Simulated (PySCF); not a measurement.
# C₄H₇N (SMILES C=C/N=C\C): what the fields show

```tsv
atom	x (Å)	y (Å)	z (Å)
C	1.7499	0.6125	0.4460
C	1.2956	-0.0083	-0.6383
N	0.3869	-1.0362	-0.6536
C	-0.8035	-1.0090	-0.2554
C	-1.5838	0.1665	0.2394
H	2.5694	1.3058	0.3917
H	1.3501	0.4013	1.4235
H	1.7402	0.1658	-1.6113
H	-1.3424	-1.9518	-0.3018
H	-1.0138	1.0860	0.1266
H	-1.8257	0.0232	1.2922
H	-2.5217	0.2437	-0.3086
```

Geometry: GFN2-xTB.

Method: PBE0/def2-SVPD, SCF density, gas phase (PySCF 2.14.0).

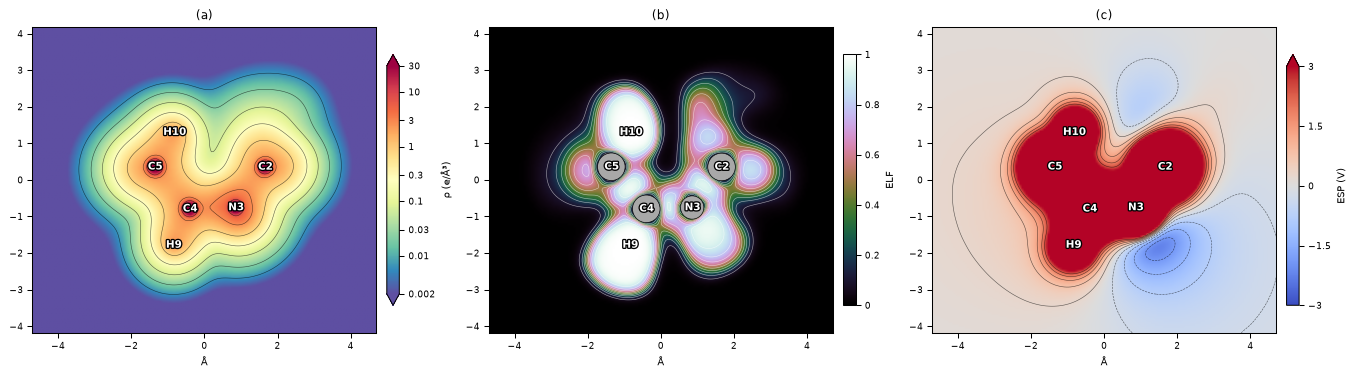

Figure 1. (a) total electron density; (b) ELF; (c) molecular electrostatic potential on the plane of atoms N3, C4 and C5. Grey discs cover the atomic cores in the ELF map.

What do the fields say about this system?

- Atoms in the plane: C, N and H.
- C–N (1.26 Å): ρ at the midpoint is about 2.8 e/Å³; the ELF peaks at about 0.90 between the atoms (a short, multiple covalent bond).
- C–H (1.09 Å): ρ at the midpoint is about 2 e/Å³; the ELF climbs to about 1 towards the hydrogen, as it does in any bond to H: a covalent bond by its length.
- C–N (1.37 Å): ρ at the midpoint is about 2.3 e/Å³; the ELF peaks at about 0.95 between the atoms (a covalent bond).
- C–C (1.50 Å): the density is about 1.7 e/Å³ at the midpoint; the ELF peaks at about 0.95 between the atoms; a shared electron pair.
- The ELF also peaks beside N3, away from the bonds: lone-pair regions.
- In this plane, outside the dense part of the molecule, the potential is most negative (−2.2 V) near N3.

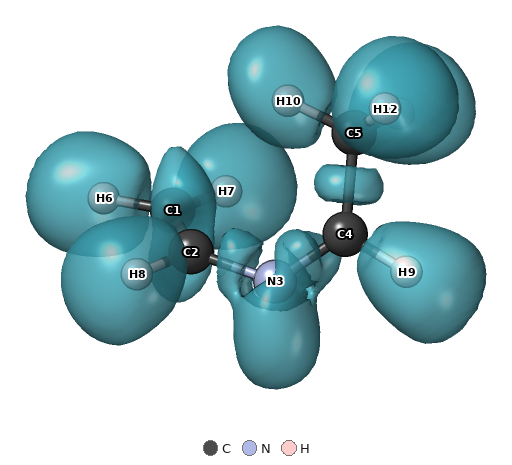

Figure 2. Isosurface of the ELF at 0.75 (cyan), seen at a tilt. Core shells and regions of very low density are left out.

Identify the bonds, lone pairs and shells in this picture.

The ELF exceeds this value in two regions between bonded C–C atoms (shared pairs), seven regions around hydrogen nuclei and one region on N in which the atom's valence shell and bonds are merged. Along the contacts the grid gives the following. C–C (1.33 Å): the ELF peaks at about 0.95 between the atoms (a multiple bond).

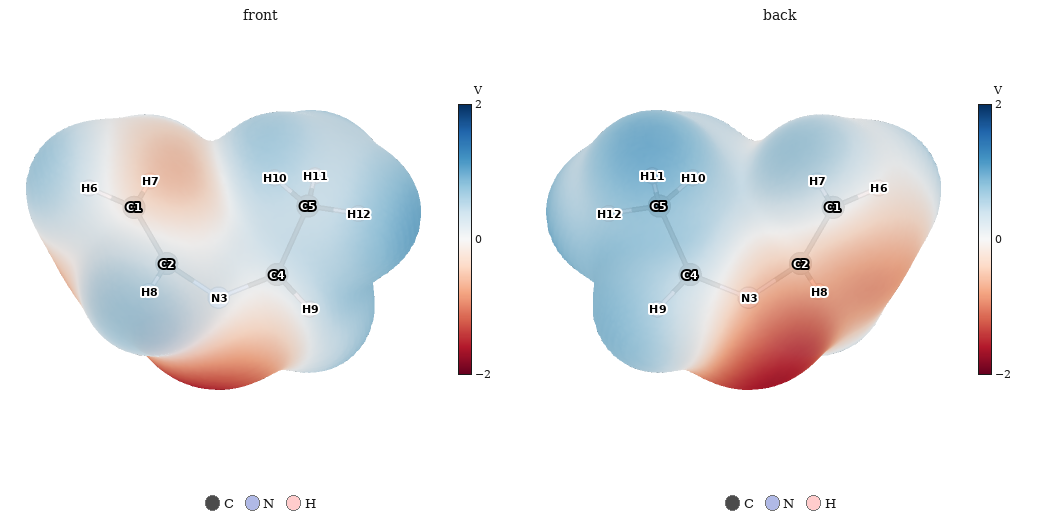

Figure 3. The electrostatic potential painted on the density surface at 0.002 e/bohr³, seen from the front and from behind; the colour scale runs from red (negative) to blue (positive).

Where is the surface potential most negative and most positive?

The most negative region (about −1.6 V) lies over N3, the most positive (about +1.0 V) over H11 and H12. N3 is a likely acceptor of a hydrogen bond.

What dipole moment does the calculation give?

Its dipole moment is 1.87 D.

Timing: the TDDFT PBE0/def2-SVPD run behind this (12 atoms in its input) took 16 s (wall time) on one thread of Intel Xeon Platinum 8488C, with a peak memory of 0.66 GiB. The host was shared with other jobs, which can slow a run.
